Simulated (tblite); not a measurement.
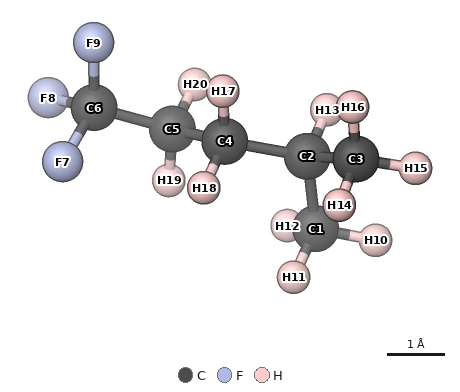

This is the input geometry for a relaxation of C$_{6}$H$_{11}$F$_{3}$. The picture is a ball-and-stick view, seen from a free direction.

Method: GFN2-xTB geometry optimisation, gas phase in tblite.

```xyz
20

C    -1.5785    1.0212   -0.7729
C    -1.0235   -0.3595   -0.4838
C    -2.0323   -1.1845    0.3230
C     0.3114   -0.2943    0.2901
C     1.4401    0.3693   -0.4783
C     2.7540    0.3010    0.2544
F     2.6816    0.9207    1.4519
F     3.7416    0.9134   -0.4489
F     3.1449   -0.9793    0.4686
H    -2.5691    0.9454   -1.2554
H    -1.7166    1.6052    0.1449
H    -0.9378    1.5830   -1.4446
H    -0.8527   -0.8760   -1.4187
H    -2.2539   -0.7157    1.2844
H    -2.9863   -1.2600   -0.2308
H    -1.6731   -2.1930    0.5187
H     0.6212   -1.3211    0.5555
H     0.1628    0.2200    1.2497
H     1.2010    1.4266   -0.6633
H     1.5600   -0.1118   -1.4559
```

Question: Where does the relaxation end?

Answer: H18 moves most after the best rigid fit: 0.036 Å. By element the largest moves are H 0.036 Å, C 0.028 Å, F 0.027 Å. Among the contacts that change: C3–H15 1.106 → 1.087 Å, C1–H10 1.104 → 1.087 Å, C2–H13 1.082 → 1.095 Å, C6–F8 1.358 → 1.345 Å. Among the angles between lasting bonds that change: H17–C4–H18 105.3° → 107.8°. Over 21 geometry steps the energy falls by 0.060 eV.

Step by step:

| step | E − E(0), eV |
| --- | --- |
| 0 | 0.0000 |
| 1 | -0.0425 |
| 2 | -0.0514 |
| 3 | -0.0560 |
| 4 | -0.0569 |
| 5 | -0.0575 |
| 6 | -0.0579 |
| 7 | -0.0584 |
| 8 | -0.0586 |
| 9 | -0.0588 |
| 10 | -0.0589 |
| 11 | -0.0590 |
| 12 | -0.0591 |
| 13 | -0.0592 |
| 14 | -0.0593 |
| 15 | -0.0594 |
| 16 | -0.0595 |
| 17 | -0.0595 |
| 18 | -0.0596 |
| 19 | -0.0596 |
| 20 | -0.0596 |
| 21 | -0.0596 |

The structure at the end:

```xyz
20

C    -1.5813    1.0218   -0.7682
C    -1.0210   -0.3685   -0.4783
C    -2.0358   -1.1815    0.3228
C     0.2999   -0.2996    0.2961
C     1.4201    0.3754   -0.4962
C     2.7347    0.3017    0.2486
F     2.6843    0.9025    1.4476
F     3.7311    0.8978   -0.4300
F     3.1351   -0.9593    0.4736
H    -2.5563    0.9398   -1.2426
H    -1.6980    1.5828    0.1565
H    -0.9328    1.5820   -1.4364
H    -0.8387   -0.8793   -1.4301
H    -2.2358   -0.6992    1.2770
H    -2.9726   -1.2643   -0.2227
H    -1.6632   -2.1845    0.5158
H     0.6141   -1.3150    0.5485
H     0.1426    0.2428    1.2308
H     1.2064    1.4315   -0.6637
H     1.5621   -0.1160   -1.4605
```

The GFN2-xTB geometry optimisation behind this (20 atoms in its input) took 0.12 s of wall time on one thread of Intel Xeon Platinum 8488C, with a peak memory of 0.18 GiB. The host was shared with other jobs, which can slow a run.
